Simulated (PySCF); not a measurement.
**C5H5BF3O (doublet): density, localisation and related maps**

The calculation's input:

```
{"job": {"kind": "epr", "basis": "pcH-1"}, "charge": 0, "multiplicity": 2}
F      2.676931     0.284492     1.637382
B      1.955576     0.046241     0.568210
F      2.642537    -0.369431    -0.471863
C      0.377922     0.246176     0.513604
C     -0.014779     1.267921    -0.578113
O     -1.415882     1.506431    -0.485716
C     -2.153329     0.421999    -0.573403
C     -1.708538    -0.807572    -0.401885
F     -2.449143    -1.912274    -0.622285
C     -0.356223    -1.080636     0.235159
H      0.010823     0.648939     1.463217
H      0.236079     0.872948    -1.568809
H      0.471339     2.232230    -0.424964
H     -0.483153    -1.648329     1.158751
H      0.205428    -1.701146    -0.471195
```

Launched as:

```sh
OMP_NUM_THREADS=1 python probes_run.py task.json out
```

Geometry: GFN2-xTB.

Level of theory: UKS B3LYP, pcH-1 on B C F H O, non-relativistic, mean-field spin-orbit, GIAO (PySCF 2.14.0, density-fitted response routines).

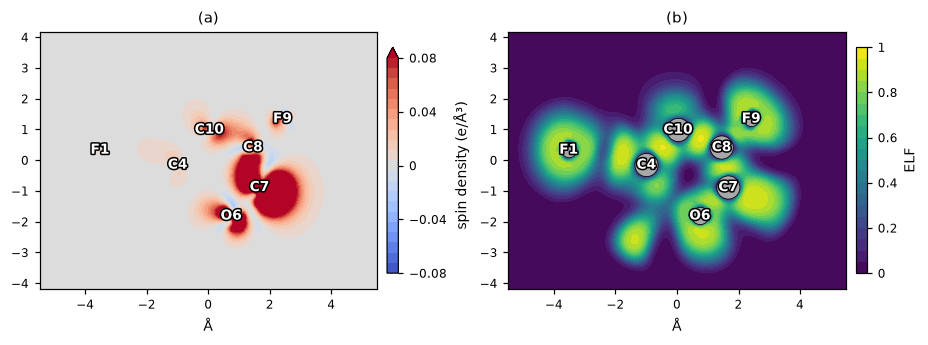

Figure 1. (a) spin density; (b) ELF on the plane of atoms C4, C10 and C8. Grey discs cover the atomic cores in the ELF map.

Interpret the plot.

Atoms in the plane: F, C and O.
C–O (1.31 Å): the ELF peaks at about 0.90 between the atoms; a polar covalent bond.
C–C (1.32 Å): the ELF peaks at about 0.90 between the atoms (a short, multiple covalent bond).
C–F (1.35 Å): the ELF peaks at about 0.85 between the atoms; a shared but strongly polarised pair.
The ELF also peaks beside O6, C7, F1 and F9, away from the bonds: non-bonding electrons, paired or unpaired.
The unpaired spin (1 electron) lies mostly on C7 (about 0.7), O6 (about 0.1) and C8 (about 0.1), in electrons by Hirshfeld's partition.

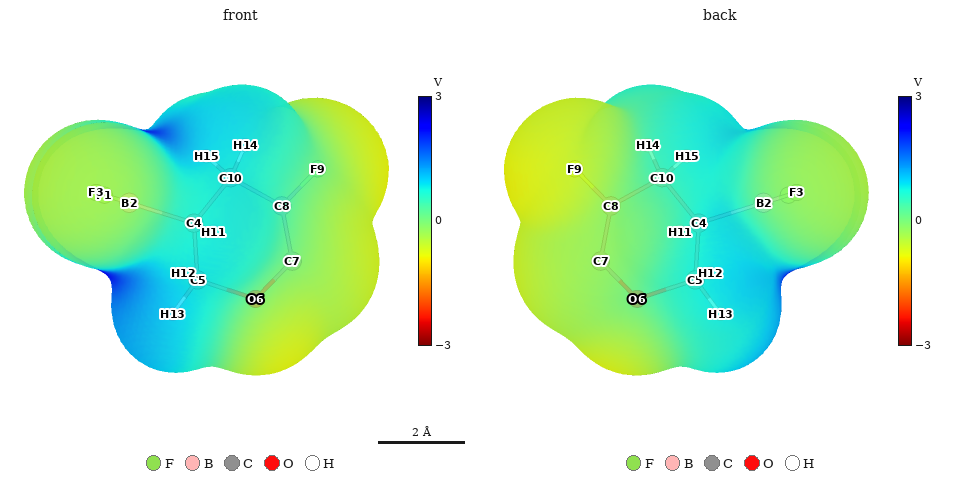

Figure 2. The electrostatic potential painted on the density surface at 0.001 e/bohr³, seen from the front and from behind; the colour scale runs from red (negative) to blue (positive).

Which sites attract a positive test charge, and which a negative one?

A positive charge is drawn to the negative regions and a negative charge to the positive ones. The most negative region (about −0.9 V) lies over F9, the most positive (about +2.1 V) over B2.

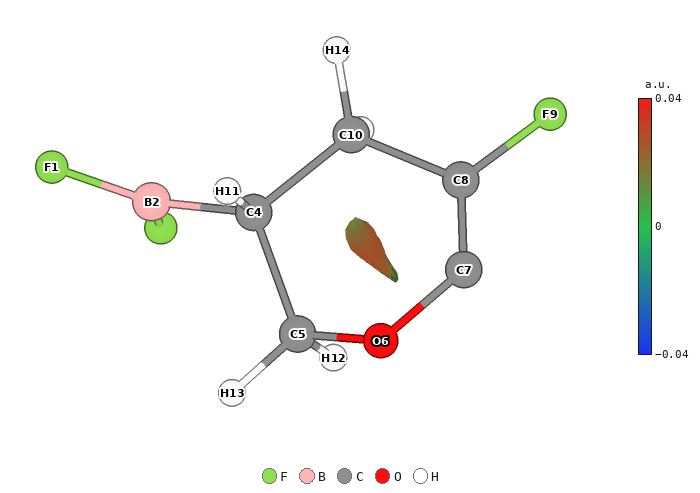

Figure 3. Non-covalent interaction (NCI) plot: the surface where the reduced density gradient is 0.5, for densities under 0.05 a.u., coloured by sign(λ₂)ρ; seen at a tilt.

What holds or crowds the atoms apart from the covalent bonds?

Inside the ring or cage of C4, C5, O6, C7, C8 and C10: steric crowding (red).

Run time: the PySCF run behind this (15 atoms in its input) took 2 min on one thread of Arm Neoverse V2, with a peak memory of 0.97 GiB. The host was shared, so the time is rough.
